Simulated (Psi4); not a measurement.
## SiHCl3O: single-point calculation

- system: SiHCl3O, SMILES O[Si](Cl)(Cl)Cl
- method: HF/def2-TZVPP, RHF (Psi4 1.11)

The geometry comes from this level: PBE0-D4/def2-TZVP.

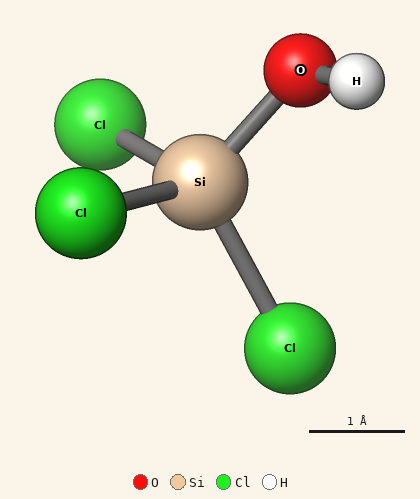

The structure (ball-and-stick view, seen at a tilt). Bond lengths as drawn: Cl–Si 2.02 to 2.03 Å, H–O 0.96 Å and O–Si 1.62 Å.

Input file (job.dat)
```
memory 1600 mb

molecule {
  0 1
  O     -0.778500     0.456100     0.986200
  Si     0.185900     0.049000    -0.245600
  Cl     1.819700    -0.969100     0.401800
  Cl    -0.787000    -1.126700    -1.586000
  Cl     0.754300     1.771600    -1.126800
  H     -1.152300    -0.245000     1.524300
  symmetry c1
}

set globals {
  basis def2-TZVPP
  scf_type df
  guess sapgau
}

energy("scf")
print_variables()
```

Run on 1 thread of AMD EPYC (Zen 5), 16 GiB of memory available, shared host.

Launched with:
```bash
psi4 -n 1 job.dat job.out
```

The program's output
```
Psi4 1.11 release

   => Loading Basis Set <=

    Name: DEF2-TZVPP
    Role: ORBITAL
    Keyword: BASIS

         ---------------------------------------------------------
                                   SCF
                              RHF Reference
                        1 Threads,   1525 MiB Core
         ---------------------------------------------------------

  ==> Geometry <==

    Molecular point group: c1
    Full point group: C1

    Geometry (in Angstrom), charge = 0, multiplicity = 1:

       Center              X                  Y                   Z               Mass
    ------------   -----------------  -----------------  -----------------  -----------------
         O           -1.139286275366     0.475565893074     1.455714390471    15.994914619570
         SI          -0.174886275366     0.068465893074     0.223914390471    27.976926534650
         CL           1.458913724634    -0.949634106926     0.871314390471    34.968852682000
         CL          -1.147786275366    -1.107234106926    -1.116485609529    34.968852682000
         CL           0.393513724634     1.791065893074    -0.657285609529    34.968852682000
         H           -1.513086275366    -0.225534106926     1.993814390471     1.007825032230

  Running in c1 symmetry.

  Rotational constants: A =      0.06227  B =      0.06098  C =      0.04409 [cm^-1]
  Rotational constants: A =   1866.74436  B =   1828.15154  C =   1321.71283 [MHz]
  Nuclear repulsion =  449.884124204758734

  Charge       = 0
  Multiplicity = 1
  Electrons    = 74
  Nalpha       = 37
  Nbeta        = 37

  ==> Algorithm <==

  SCF Algorithm Type is DF.
  DIIS enabled.
  MOM disabled.
  Fractional occupation disabled.
  Guess Type is SAPGAU.
  Energy threshold   = 1.00e-06
  Density threshold  = 1.00e-06
  Integral threshold = 1.00e-12

  ==> Primary Basis <==

  Basis Set: DEF2-TZVPP
    Blend: DEF2-TZVPP
    Number of shells: 73
    Number of basis functions: 213
    Number of Cartesian functions: 243
    Spherical Harmonics?: true
    Max angular momentum: 3

   => Loading Basis Set <=

    Name: (DEF2-TZVPP AUX)
    Role: JKFIT
    Keyword: DF_BASIS_SCF

   => Loading Basis Set <=

    Name: SAP_HELFEM_LARGE
    Role: ORBITAL
    Keyword: SAPGAU_BASIS

  ==> Integral Setup <==

  DFHelper Memory: AOs need 0.199 GiB; user supplied 1.118 GiB.
  SCF_SUBTYPE=INCORE selected. In-core MEM_DF algorithm will be used.
  Using in-core AOs.

  ==> MemDFJK: Density-Fitted J/K Matrices <==

    J tasked:                   Yes
    K tasked:                   Yes
    wK tasked:                   No
    Memory [MiB]:              1144
    Algorithm:                 Core
    Schwarz Cutoff:           1E-12
    Mask sparsity (%):       8.7857
    Fitting Condition:        1E-10

   => Auxiliary Basis Set <=

  Basis Set: (DEF2-TZVPP AUX)
    Blend: DEF2-UNIVERSAL-JKFIT
    Number of shells: 183
    Number of basis functions: 607
    Number of Cartesian functions: 733
    Spherical Harmonics?: true
    Max angular momentum: 4

  Minimum eigenvalue in the overlap matrix is 1.8450931033E-03.
  Reciprocal condition number of the overlap matrix is 3.2836732378E-04.
    Using symmetric orthogonalization.

  ==> Pre-Iterations <==

   -------------------------------------------------------
    Irrep   Nso     Nmo     Nalpha   Nbeta   Ndocc  Nsocc
   -------------------------------------------------------
     A        213     213      37      37      37       0
   -------------------------------------------------------
    Total     213     213      37      37      37       0
   -------------------------------------------------------

  ==> Iterations <==

                           Total Energy        Delta E     RMS |[F,P]|

   @DF-RHF iter   1: -1741.82705873274904   -1.74183e+03   8.88152e-03 ADIIS/DIIS
   @DF-RHF iter   2: -1742.54604309058413   -7.18984e-01   5.87630e-03 ADIIS/DIIS
   @DF-RHF iter   3: -1743.17634551454353   -6.30302e-01   6.52644e-04 ADIIS/DIIS
   @DF-RHF iter   4: -1743.18397233645646   -7.62682e-03   2.29427e-04 ADIIS/DIIS
   @DF-RHF iter   5: -1743.18511406281095   -1.14173e-03   7.05971e-05 DIIS
   @DF-RHF iter   6: -1743.18526552945468   -1.51467e-04   1.50892e-05 DIIS
   @DF-RHF iter   7: -1743.18527741051048   -1.18811e-05   3.86963e-06 DIIS
   @DF-RHF iter   8: -1743.18527826598552   -8.55475e-07   1.26849e-06 DIIS
   @DF-RHF iter   9: -1743.18527834355677   -7.75713e-08   2.34090e-07 DIIS
  Energy and wave function converged.

  ==> Post-Iterations <==

    Orbital Energies [Eh]
    ---------------------

    Doubly Occupied:

       1A   -104.848788     2A   -104.848751     3A   -104.847642
       4A    -68.912594     5A    -20.598217     6A    -10.578934
       7A    -10.578898     8A    -10.577852     9A     -8.045556
      10A     -8.045520    11A     -8.044506    12A     -8.044496
      13A     -8.044474    14A     -8.044460    15A     -8.044438
      16A     -8.043387    17A     -8.043379    18A     -6.247691
      19A     -4.355987    20A     -4.355730    21A     -4.355369
      22A     -1.390043    23A     -1.148978    24A     -1.110108
      25A     -1.109256    26A     -0.783868    27A     -0.674626
      28A     -0.612178    29A     -0.610490    30A     -0.563817
      31A     -0.542755    32A     -0.511486    33A     -0.505870
      34A     -0.503129    35A     -0.477778    36A     -0.474868
      37A     -0.465158

    Virtual:

      38A      0.119050    39A      0.156276    40A      0.187460
      41A      0.193896    42A      0.205152    43A      0.244842
      44A      0.261915    45A      0.267842    46A      0.298737
      47A      0.342779    48A      0.343598    49A      0.357710
      50A      0.370573    51A      0.451433    52A      0.464674
      53A      0.468153    54A      0.494674    55A      0.505292
      56A      0.507899    57A      0.515226    58A      0.516934
      59A      0.540911    60A      0.545297    61A      0.594520
      62A      0.608337    63A      0.621157    64A      0.621391
      65A      0.634778    66A      0.637476    67A      0.717409
      68A      0.740058    69A      0.764697    70A      0.772416
      71A      0.786489    72A      0.790778    73A      0.804914
      74A      0.832419    75A      0.886053    76A      0.894678
      77A      0.910458    78A      0.935270    79A      0.961733
      80A      1.009468    81A      1.015439    82A      1.091233
      83A      1.128559    84A      1.147894    85A      1.208629
      86A      1.230807    87A      1.290060    88A      1.315676
      89A      1.362672    90A      1.370834    91A      1.409496
      92A      1.440629    93A      1.450505    94A      1.498370
      95A      1.525814    96A      1.527806    97A      1.538483
      98A      1.599884    99A      1.784566   100A      1.792202
     101A      1.825596   102A      2.053214   103A      2.054216
     104A      2.067100   105A      2.069965   106A      2.072779
     107A      2.089037   108A      2.100627   109A      2.105905
     110A      2.120811   111A      2.145695   112A      2.158671
     113A      2.194621   114A      2.194785   115A      2.211204
     116A      2.224282   117A      2.227550   118A      2.249066
     119A      2.253820   120A      2.274403   121A      2.359726
     122A      2.372540   123A      2.387577   124A      2.387587
     125A      2.389257   126A      2.389782   127A      2.391004
     128A      2.417105   129A      2.444602   130A      2.459519
     131A      2.516043   132A      2.517096   133A      2.537544
     134A      2.541047   135A      2.560326   136A      2.571070
     137A      2.574257   138A      2.575801   139A      2.582058
     140A      2.657873   141A      2.692164   142A      2.707646
     143A      2.840689   144A      2.883025   145A      2.888817
     146A      2.918371   147A      2.937735   148A      2.943213
     149A      2.995406   150A      3.012046   151A      3.160782
     152A      3.270234   153A      3.286097   154A      3.352979
     155A      3.528395   156A      3.549707   157A      3.655577
     158A      3.872868   159A      3.954954   160A      4.157732
     161A      4.321978   162A      4.352190   163A      4.603830
     164A      4.791026   165A      4.867893   166A      5.232045
     167A      5.242892   168A      5.324828   169A      5.383718
     170A      5.687565   171A      5.695324   172A      5.893800
     173A      5.941941   174A      6.824149   175A      6.839089
     176A      6.923002   177A      7.009842   178A      7.031940
     179A      7.037619   180A      7.152301   181A      7.201316
     182A      7.480608   183A      7.690256   184A      7.879072
     185A      8.645209   186A      8.645396   187A      8.647123
     188A      8.671167   189A      8.671966   190A      8.680159
     191A      8.721054   192A      8.749307   193A      8.754837
     194A      8.782890   195A      8.795041   196A      8.798476
     197A      8.802017   198A      8.824393   199A      8.840432
     200A     11.368301   201A     11.495196   202A     11.500238
     203A     11.513261   204A     11.519769   205A     11.543022
     206A     11.549686   207A     11.956451   208A     11.989034
     209A     12.396974   210A     25.650135   211A     25.695108
     212A     25.868265   213A     45.255868

    Final Occupation by Irrep:
              A
    DOCC [    37 ]
    NA   [    37 ]
    NB   [    37 ]

  @DF-RHF Final Energy: -1743.18527834355677

   => Energetics <=

    Nuclear Repulsion Energy =            449.8841242047587343
    One-Electron Energy =               -3308.1564766183528263
    Two-Electron Energy =                1115.0870740700372608
    Total Energy =                      -1743.1852783435567744

Computation Completed

Properties will be evaluated at   0.000000,   0.000000,   0.000000 [a0]

Properties computed using the SCF density matrix

 Multipole Moments:

 ------------------------------------------------------------------------------------
     Multipole            Electronic (a.u.)      Nuclear  (a.u.)        Total (a.u.)
 ------------------------------------------------------------------------------------

 L = 1.  Multiply by 2.5417464519 to convert [e a0] to [Debye]
 Dipole X            :          1.7492468           -2.0728111           -0.3235642
 Dipole Y            :         -0.4301905            0.0356706           -0.3945199
 Dipole Z            :         -2.2561777            2.7071553            0.4509776
 Magnitude           :                                                    0.6809703

 ------------------------------------------------------------------------------------

	total time  =          2 seconds =       0.03 minutes

  Variable Map:
  ----------------------------------------------------------------------------
  "CURRENT ENERGY"           =>   -1743.185278343557
  "CURRENT REFERENCE ENERGY" =>   -1743.185278343557
  "DD SOLVATION ENERGY"      =>       0.000000000000
  "HF KINETIC ENERGY"        =>    1743.142240923607
  "HF POTENTIAL ENERGY"      =>   -3486.327519267164
  "HF TOTAL ENERGY"          =>   -1743.185278343557
  "HF VIRIAL RATIO"          =>       2.000024689563
  "NUCLEAR REPULSION ENERGY" =>     449.884124204759
  "ONE-ELECTRON ENERGY"      =>   -3308.156476618353
  "PCM POLARIZATION ENERGY"  =>       0.000000000000
  "PE ENERGY"                =>       0.000000000000
  "SCF ITERATION ENERGY"     =>   -1743.185278343557
  "SCF ITERATIONS"           =>       9.000000000000
  "SCF TOTAL ENERGY"         =>   -1743.185278343557
  "TWO-ELECTRON ENERGY"      =>    1115.087074070037

  Array Variable Map:
  ----------------------------------------------------------------------------
  "CURRENT DIPOLE"           =>      -0.323564230351 ... 0.450977607492 1 by 3
  "SCF DIPOLE"               =>      -0.323564230351 ... 0.450977607492 1 by 3
  "SCF TOTAL ENERGIES"       =>   -1741.827058732749 ... -1743.185278343557 1 by 9

    Psi4 run time: 0:00:02.40
```

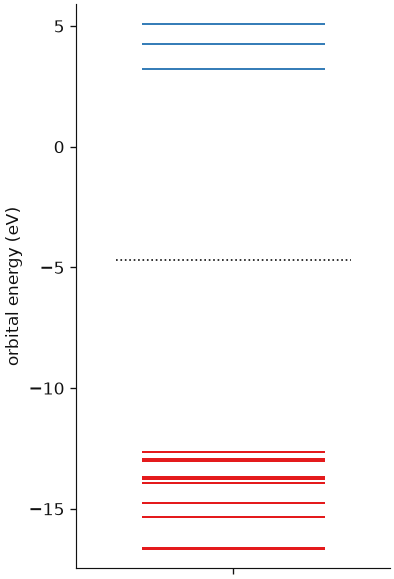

Orbital energies near the frontier; the dotted line parts filled from empty levels, and levels within 0.02 eV of each other stand side by side. Highest filled −12.66 eV, lowest empty 3.24 eV, 15.90 eV apart.

Summary

- outcome: converged
- total energy: −1743.185278 hartree
- basis functions: 213
- HOMO: −12.66 eV
- LUMO: 3.24 eV
- dipole moment: 1.73 D
- wall time: 3 s
- peak memory: 0.45 GiB
